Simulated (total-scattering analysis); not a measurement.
# Which pairs make the peaks of G(r)? The case of liquid Cu₆₈Ni₃₂

The sample is liquid Cu₆₈Ni₃₂ at 1250 K, 1000 atoms in a periodic box. The method: classical molecular dynamics, EAM Cu-Ni potential (Onat and Durukanoglu, J. Phys.: Condens. Matter 26, 035404 (2014)). The density is 7.91 g/cm³. All curves are averages over 8.4 ps. How it was made: 1000 atoms placed at random at 7.95 g/cm³, melted at 2330 K for 8 ps, cooled at 50 K/ps. Whether it lies above its melting point isn't tested.

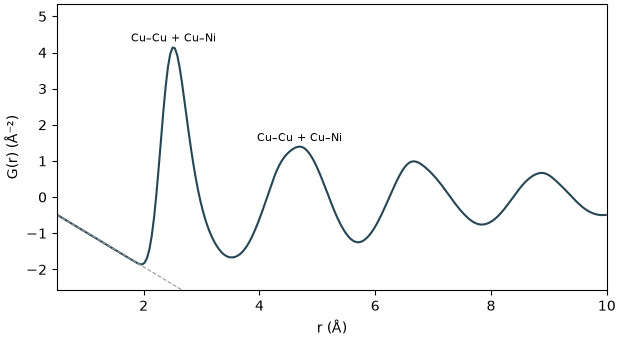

Here the peak at 2.52 Å comes mainly from Cu–Cu and Cu–Ni pairs together, that at 4.69 Å from Cu–Cu and Cu–Ni pairs together and that at 6.67 Å from Cu–Cu and Cu–Ni pairs together. At small r no two atoms meet, and G(r) follows −4πρ₀r (dashed) with ρ₀ = 0.0768 atoms per Å³. Measured curves are checked by that slope. The curve includes the broadening of a measurement up to Q = 20 Å⁻¹ with a Lorch window. It is the one for X-rays.

Unless a measurement is named, the values are calculated.

The run (LAMMPS, dynamics of 44897 steps in all, Cu169Ni81, 1000 atoms) took 78 s on 1 thread of Arm Neoverse V2, shared host.
